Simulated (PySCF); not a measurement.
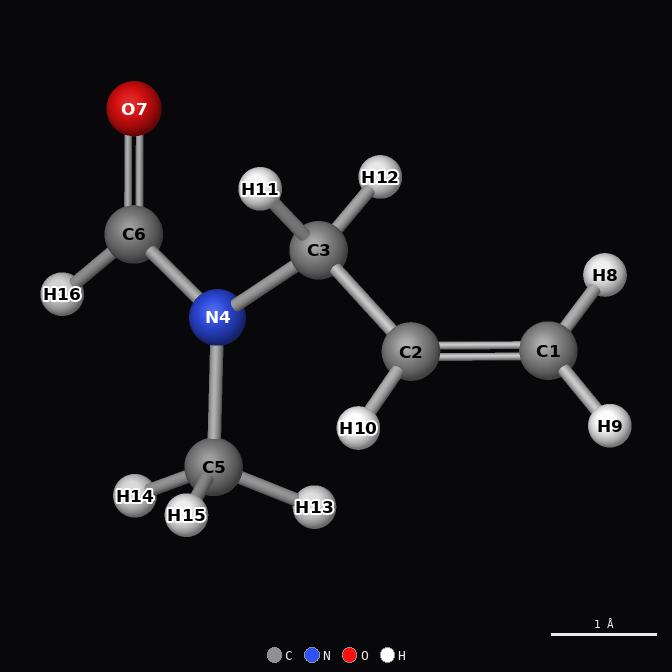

Numbered structure. Geometry: an image of a reaction path computed with GFN2-xTB, not a minimum.

List the bonds and their lengths.

```csv
bond,length (Å),order
C1–C2,1.320,double
C1–H8,1.077,single
C1–H9,1.077,single
C2–C3,1.494,single
C2–H10,1.081,single
C3–N4,1.464,single
C3–H11,1.099,single
C3–H12,1.096,single
N4–C5,1.439,single
N4–C6,1.342,single
C5–H13,1.093,single
C5–H14,1.089,single
C5–H15,1.093,single
C6–O7,1.208,double
C6–H16,1.107,single
```

Timing: the PBE0/pcSseg-1 NMR shielding run behind this (16 atoms in its input) took 13 s on one thread (processor not recorded).
